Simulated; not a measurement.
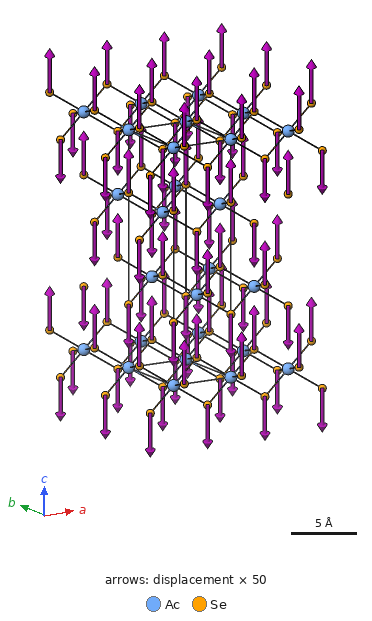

This is a relaxation of crystalline AcSe$_{2}$ (built on the CdCl2 type) (coarse preliminary run). The starting structure is drawn; purple arrows show the displacements (the part carried along by the change of the cell is left out), 50 times their true length.

The picture is a ball-and-stick view of the conventional cell (3 times the calculation's cell), repeated 2 × 2 × 1 with one cell outlined, seen from a free direction. Lengths and directions refer to the drawn axes.

Case: volume 43.989 Å^3/atom.

Computed with an electronic-structure code, DFT PBE, scalar-relativistic, plane waves, PAW.

Input
```yaml
crystal:
  lattice:
    - [2.3501145921, 1.3568392924, 6.897572243]
    - [-2.3501145921, 1.3568392924, 6.897572243]
    - [0.0, -2.7136785848, 6.897572243]
  atoms:
    - { symbol: Ac, position: [0.0, 0.0, 0.0] }
    - { symbol: Se, position: [0.2646289044, 0.2646289044, 0.2646289044] }
    - { symbol: Se, position: [0.7353710956, 0.7353710956, 0.7353710956] }
basis:
  ecutwfc: 600
  ecutrho_ratio: 5
kpoints:
  mp_grid: { grid: [6, 6, 6] }
hamiltonian:
  xc: pbe
scf:
  occupations: { method: gaussian, width: 0.05 }
output:
  forces: true
  stress: true
  eigenvalues: true
relax:
  f_tol: 0.04
  max_steps: 40
  cell: { stress_tol: 0.4, fix: [volume] }
```

Q: Atoms of which element are displaced furthest, and by how much?

A: Selenium: up to 0.077 Å, against 0.000 Å for actinium.

Q: What happened in the run?

A: The largest moves relative to the cell, 0.077 Å, are those of Se2 and Se3. Se2 goes along −c. Ac stays in place. The drawn cell changes at constant volume: a = b 4.700 → 4.807 Å (+2.3 %), c 20.693 → 19.783 Å (−4.4 %). Among the contacts that change: Ac1–Se2 3.064 → 3.125 Å. The space group stays R-3m (No. 166). Over 3 accepted moves (4 points after the start) the energy falls by 14.9 meV per atom. Largest force component: 0.3 eV/Å at the start, 0.015 eV/Å at the end. Pressure: 1.08 GPa at the start and −0.95 GPa at the end. At 1 point the geometry stayed and the basis and grid were re-selected for the new cell (energy shift of less than 0.05 meV per atom at most each time). The run took about 2.3 core-minutes on a shared host.
